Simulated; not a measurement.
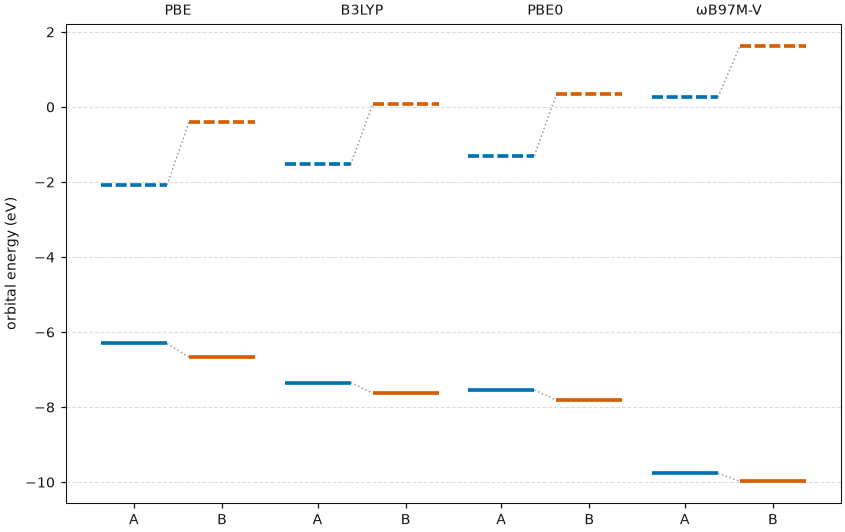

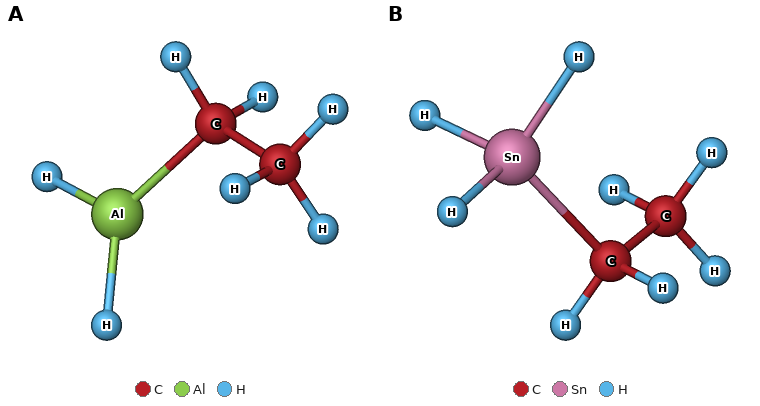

One change: A, C₂H₇Al (SMILES C[CH2][AlH2]), becomes B, C₂H₈Sn (SMILES C[CH2][SnH3]). AlH₂ on C is replaced by SnH₃. HOMO (solid) and LUMO (dashed) computed in def2-TZVPP at PBE0-D4/def2-TZVP geometries, both minima by their frequencies, gas phase. Empty levels above zero depend strongly on the basis.

### What does the change do to HOMO and LUMO?

PBE: the HOMO falls by 0.37 eV, the LUMO rises by 1.69 eV, and the separation goes from 4.22 to 6.28 eV. B3LYP: the HOMO falls by 0.28 eV, the LUMO rises by 1.61 eV, and the separation goes from 5.81 to 7.71 eV. PBE0: the HOMO falls by 0.28 eV, the LUMO rises by 1.64 eV, and the separation goes from 6.24 to 8.16 eV. ωB97M-V: the HOMO falls by 0.21 eV, the LUMO rises by 1.37 eV, and the separation goes from 10.02 to 11.60 eV.

### Do the functionals agree on the effect?

They agree on the direction for both levels; the HOMO shift lies between −0.37 and −0.21 eV and the LUMO shift between 1.37 and 1.69 eV, while the separations themselves differ by up to 5.8 eV between functionals.

Caveats: core potentials past krypton; spin-orbit coupling is left out, and with Sn it can shift these values.
